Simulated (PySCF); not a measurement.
# NMR shielding calculation, with input and output: C₃H₁₁OPSi

- system: C₃H₁₁OPSi, SMILES CC(C)O[SiH2]P
- method: GIAO PBE0/pcSseg-1 NMR shielding, non-relativistic, gas phase (PySCF 2.14.0)

The geometry comes from this level: GFN2-xTB, NEB image 2 of 0 to 8. It belongs to a series of runs on one base structure; here: NEB image 2 of 0 to 8. Figures and captions count atoms from 1; the log counts them from 0 in places.

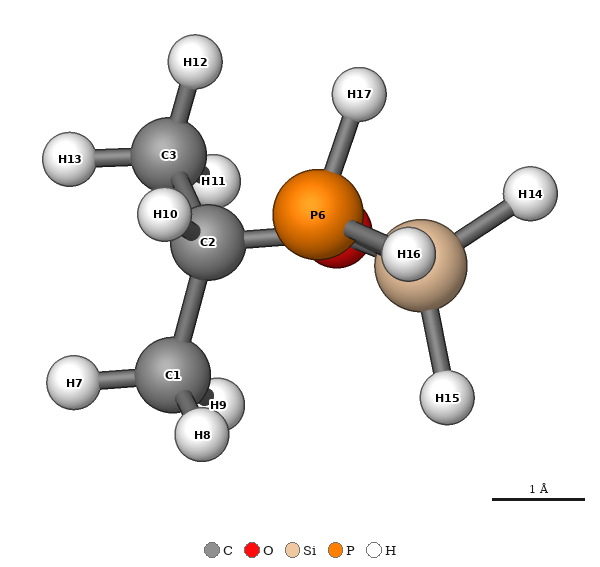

The structure as given in the input (ball-and-stick view, seen at a tilt; atoms are numbered from 1 in the order of the input).

### Input
```
{"job": {"kind": "nmr", "xc": "PBE0", "basis": "pcSseg-1", "pop": false}, "charge": 0, "multiplicity": 1}
C     -1.643700    -0.722900     0.670600
C     -0.724900     0.393700     0.189200
C     -1.510800     1.544100    -0.429400
O      0.169500    -0.095900    -0.781800
Si     1.534600    -0.932000    -0.578300
P      2.583700    -0.163800     1.257900
H     -2.335900    -0.343400     1.416800
H     -1.053100    -1.523800     1.109000
H     -2.206400    -1.124000    -0.169200
H     -0.137900     0.768000     1.044000
H     -2.071300     1.184500    -1.288500
H     -0.829800     2.323300    -0.761600
H     -2.199900     1.961500     0.299500
H      2.189700    -0.679900    -1.854500
H      1.298100    -2.362200    -0.341500
H      3.640200    -1.048100     1.177800
H      3.290900     0.832700     0.609900
```

The first line tells a small driver script what to run in PySCF; the rest is the geometry in Å.

Hardware: 1 CPU thread, shared host.

Launch command:
```bash
OMP_NUM_THREADS=1 python <driver script> task.json out
```

### Output
```
coarse grid: 14416 points
cycle   1  E = -826.3642249092  dE =  4.727e-01  |g| = 7.057e-01  |ddm| = 3.483e+00
cycle   2  E = -826.2258905563  dE =  1.383e-01  |g| = 1.110e+00  |ddm| = 1.628e+00
cycle   3  E = -826.4582178718  dE = -2.323e-01  |g| = 1.207e-01  |ddm| = 1.173e+00
cycle   4  E = -826.4610491512  dE = -2.831e-03  |g| = 3.602e-02  |ddm| = 1.228e-01
cycle   5  E = -826.4613506815  dE = -3.015e-04  |g| = 4.533e-03  |ddm| = 3.218e-02
cycle   6  E = -826.4613551954  dE = -4.514e-06  |g| = 1.518e-03  |ddm| = 6.747e-03
final grid: 127776 points
cycle   7  E = -826.5077605307  dE = -2.450e-05  |g| = 1.125e-02  |ddm| = 2.527e-02
cycle   8  E = -826.5077395120  dE =  2.102e-05  |g| = 1.561e-02  |ddm| = 1.872e-02
cycle   9  E = -826.5077859573  dE = -4.645e-05  |g| = 1.589e-03  |ddm| = 1.111e-02
cycle  10  E = -826.5077864970  dE = -5.398e-07  |g| = 1.489e-04  |ddm| = 1.602e-03
cycle  11  E = -826.5077865011  dE = -4.120e-09  |g| = 6.061e-05  |ddm| = 1.980e-04
cycle  12  E = -826.5077865020  dE = -8.247e-10  |g| = 1.541e-05  |ddm| = 7.556e-05
```

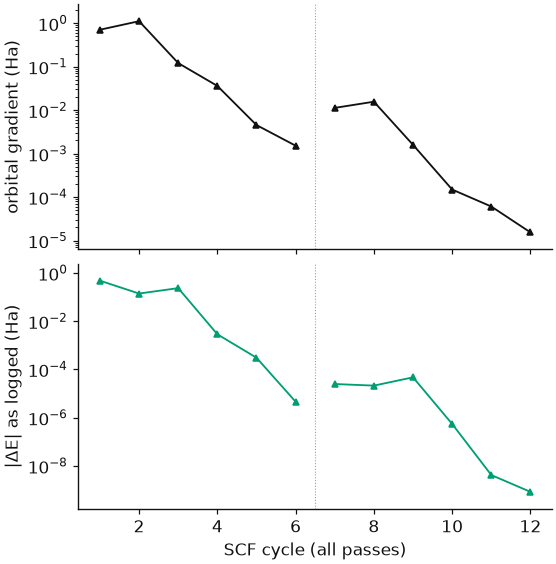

Convergence of the self-consistent field: orbital gradient and size of the energy change against the SCF cycle. The dotted line marks the change from a coarse to the final integration grid. The first 6 cycles use a coarse grid, the final grid takes over at cycle 7, and the field converges after 12 cycles in all.

```
converged SCF energy = -826.5077865020

GIAO shielding tensors (ppm)
atom      isotropic    diamagn.    paramagn.     s11        s22        s33       span
  0 C      161.836     249.388     -87.551    146.281    153.933    185.296     39.015
  1 C      117.914     242.629    -124.715     89.915    108.173    155.655     65.740
  2 C      159.656     247.417     -87.761    141.218    151.159    186.592     45.374
  3 O      280.797     399.896    -119.099    224.342    303.191    314.857     90.515
  4 Si     368.287     881.207    -512.920    294.681    360.613    449.567    154.886
  5 P      621.544     968.580    -347.036    543.913    624.299    696.420    152.507
  6 H       30.729      30.176       0.553     26.804     28.108     37.274     10.470
  7 H       30.169      31.388      -1.219     25.550     29.857     35.101      9.551
  8 H       30.618      30.695      -0.077     27.882     28.436     35.537      7.656
  9 H       27.390      32.598      -5.208     23.011     28.850     30.309      7.298
 10 H       30.436      30.047       0.389     27.478     28.532     35.299      7.822
 11 H       30.265      30.266      -0.001     26.062     28.608     36.124     10.062
 12 H       30.781      29.545       1.236     26.708     28.359     37.276     10.568
 13 H       26.130      30.217      -4.087     21.598     25.074     31.719     10.121
 14 H       26.163      30.297      -4.133     21.853     25.371     31.266      9.413
 15 H       31.170      29.617       1.554     25.920     27.508     40.083     14.163
 16 H       30.500      30.710      -0.209     25.104     27.489     38.908     13.803
```

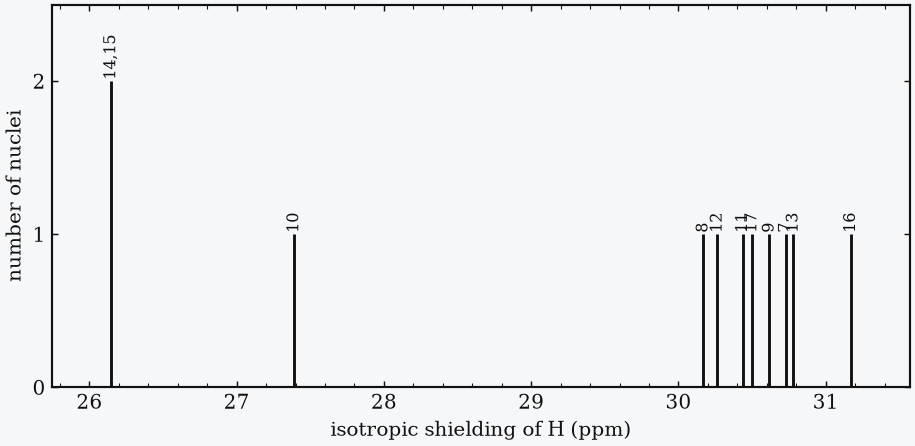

Isotropic shieldings of the hydrogen nuclei in this fixed geometry, labelled by atom number; shielding grows to the right, so chemical shift grows to the left. The least shielded is H14 (26.1 ppm), the most shielded H16 (31.2 ppm).

### Summary

| quantity | value |
| --- | --- |
| outcome | converged |
| total energy | −826.507787 hartree |
| HOMO | −7.33 eV |
| LUMO | 0.40 eV |
| dipole moment | 0.16 D |
| isotropic shielding, C | 117.9 to 161.8 ppm |
| isotropic shielding, O | 280.8 ppm |
| isotropic shielding, Si | 368.3 ppm |
| isotropic shielding, P | 621.5 ppm |
| isotropic shielding, H | 26.1 to 31.2 ppm |
| wall time | 52 s |
| peak memory | 0.83 GiB |

Hardware used: one thread of Intel Xeon at 2.5 GHz. The machine was shared with other jobs.
